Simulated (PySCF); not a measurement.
## Run report: C8H14O2, NMR shielding calculation

The run: NMR shielding calculation of C8H14O2, SMILES CO[C@H]1[C@H]2CC[C@]1(OC)C2. Method and program: GIAO CAM-B3LYP/def2-SVP NMR shielding, non-relativistic, gas phase (PySCF 2.14.0).

The geometry comes from this level: GFN2-xTB. Figures and captions count atoms from 1; the log counts them from 0 in places.

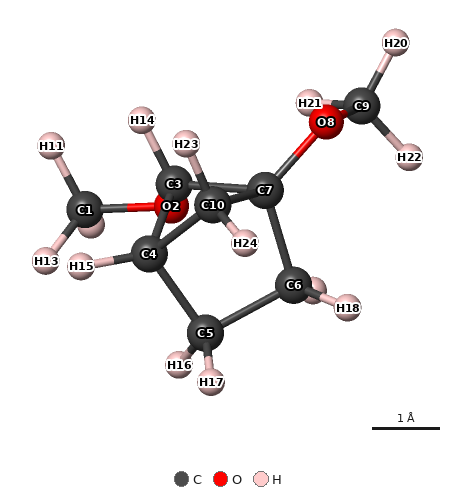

Figure 1. The input geometry (ball-and-stick view, seen at a tilt; atoms are numbered from 1 in the order of the input).

**The input**
```
{"job": {"xc": "CAM-B3LYP", "basis": "def2-SVP", "scf": {"guess": "huckel"}, "kind": "nmr", "pop": false}, "charge": 0, "multiplicity": 1}
C      2.330939     1.517186    -0.316861
O      1.053097     1.124550     0.118836
C      0.353842     0.374717    -0.835011
C      0.726313    -1.107255    -1.078881
C      0.737772    -1.663008     0.347197
C     -0.557733    -1.018061     0.882230
C     -0.987139    -0.260860    -0.387206
O     -2.180676     0.446372    -0.407917
C     -2.236786     1.514125     0.515570
C     -0.740702    -1.311431    -1.483597
H      2.268158     2.119973    -1.231585
H      2.761492     2.116189     0.483332
H      2.973069     0.650937    -0.510482
H      0.252947     0.936620    -1.772915
H      1.542127    -1.392750    -1.736610
H      1.614926    -1.336711     0.903979
H      0.699427    -2.751606     0.355933
H     -1.309281    -1.747084     1.181120
H     -0.364504    -0.335802     1.706877
H     -3.102378     2.112339     0.236343
H     -1.330841     2.123928     0.465463
H     -2.364176     1.146779     1.539200
H     -0.980560    -0.943569    -2.476864
H     -1.171067    -2.295815    -1.324828
```

The first line tells a small driver script what to run in PySCF; the rest is the geometry in Å.

Hardware: 1 CPU thread, shared host.

Launched with:
```bash
OMP_NUM_THREADS=1 python <driver script> task.json out
```

**Output**
```
final grid: 187288 points
cycle   1  E = -458.6238940631  dE = -5.672e-01  |g| = 4.672e+00  |ddm| = 1.034e+01
cycle   2  E = -450.8111559511  dE =  7.813e+00  |g| = 6.641e+00  |ddm| = 4.088e+01
cycle   3  E = -462.6819312709  dE = -1.187e+01  |g| = 1.259e+00  |ddm| = 4.078e+01
cycle   4  E = -462.9988571944  dE = -3.169e-01  |g| = 6.401e-01  |ddm| = 2.693e+00
cycle   5  E = -463.0895492926  dE = -9.069e-02  |g| = 7.041e-02  |ddm| = 7.292e-01
cycle   6  E = -463.0903837948  dE = -8.345e-04  |g| = 4.042e-02  |ddm| = 1.472e-01
cycle   7  E = -463.0907185884  dE = -3.348e-04  |g| = 8.066e-03  |ddm| = 6.013e-02
cycle   8  E = -463.0907316586  dE = -1.307e-05  |g| = 3.712e-03  |ddm| = 1.696e-02
cycle   9  E = -463.0907345866  dE = -2.928e-06  |g| = 6.953e-04  |ddm| = 6.149e-03
cycle  10  E = -463.0907347159  dE = -1.293e-07  |g| = 2.315e-04  |ddm| = 1.742e-03
cycle  11  E = -463.0907347289  dE = -1.303e-08  |g| = 6.497e-05  |ddm| = 4.230e-04
cycle  12  E = -463.0907347302  dE = -1.298e-09  |g| = 1.317e-05  |ddm| = 1.598e-04
cycle  13  E = -463.0907347302  dE = -5.844e-11  |g| = 5.943e-06  |ddm| = 3.976e-05
converged SCF energy = -463.0907347302

GIAO shielding tensors (ppm)
atom      isotropic    diamagn.    paramagn.     s11        s22        s33       span
  0 C      140.892     241.288    -100.397    111.221    119.269    192.185     80.963
  1 O      311.351     398.975     -87.624    294.498    295.891    343.664     49.165
  2 C      112.881     252.838    -139.957     86.855     93.409    158.378     71.523
  3 C      163.771     251.891     -88.120    151.720    161.308    178.285     26.564
  4 C      171.225     253.067     -81.842    161.387    171.189    181.099     19.712
  5 C      173.533     254.091     -80.558    160.877    177.827    181.895     21.018
  6 C      111.262     248.762    -137.501     81.164     90.331    162.290     81.126
  7 O      308.144     389.305     -81.161    270.411    306.483    347.540     77.129
  8 C      143.134     243.143    -100.009    117.100    121.701    190.600     73.500
  9 C      160.649     258.155     -97.506    152.912    159.569    169.466     16.554
 10 H       28.695      28.846      -0.151     24.697     26.081     35.306     10.610
 11 H       28.244      29.130      -0.886     24.068     25.429     35.235     11.167
 12 H       28.704      30.558      -1.854     24.030     26.996     35.085     11.055
 13 H       28.974      35.070      -6.096     25.147     30.180     31.594      6.447
 14 H       29.824      33.189      -3.365     25.804     26.321     37.345     11.542
 15 H       30.287      33.543      -3.257     26.161     27.912     36.788     10.627
 16 H       30.381      30.006       0.375     26.004     27.268     37.870     11.867
 17 H       30.805      31.361      -0.556     26.435     28.386     37.594     11.158
 18 H       29.782      35.171      -5.388     27.095     27.380     34.872      7.777
 19 H       28.446      28.102       0.345     24.322     25.849     35.168     10.846
 20 H       28.256      32.483      -4.228     23.072     28.465     33.230     10.158
 21 H       28.422      30.479      -2.057     24.472     26.257     34.537     10.065
 22 H       31.033      33.409      -2.376     26.763     29.166     37.169     10.406
 23 H       30.863      32.851      -1.988     26.277     28.774     37.538     11.261
```

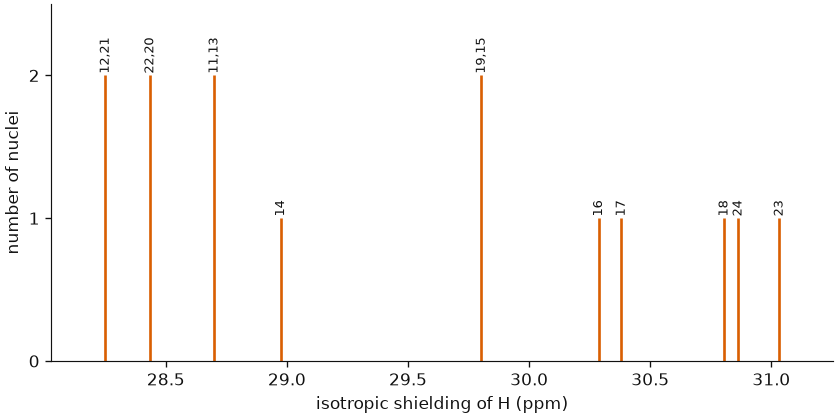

Figure 2. Isotropic shieldings of the hydrogen nuclei in this fixed geometry, labelled by atom number; shielding grows to the right, so chemical shift grows to the left. The least shielded is H12 (28.2 ppm), the most shielded H23 (31.0 ppm).

**Summary**

| quantity | value |
| --- | --- |
| outcome | converged |
| total energy | −463.090735 hartree |
| HOMO | −8.14 eV |
| LUMO | 2.62 eV |
| dipole moment | 1.69 D |
| isotropic shielding, C | 111.3 to 173.5 ppm |
| isotropic shielding, O | 308.1 to 311.4 ppm |
| isotropic shielding, H | 28.2 to 31.0 ppm |
| wall time | 63 s |
| peak memory | 1.2 GiB |

Hardware used: one thread of Arm Neoverse V1. The machine was shared with other jobs.
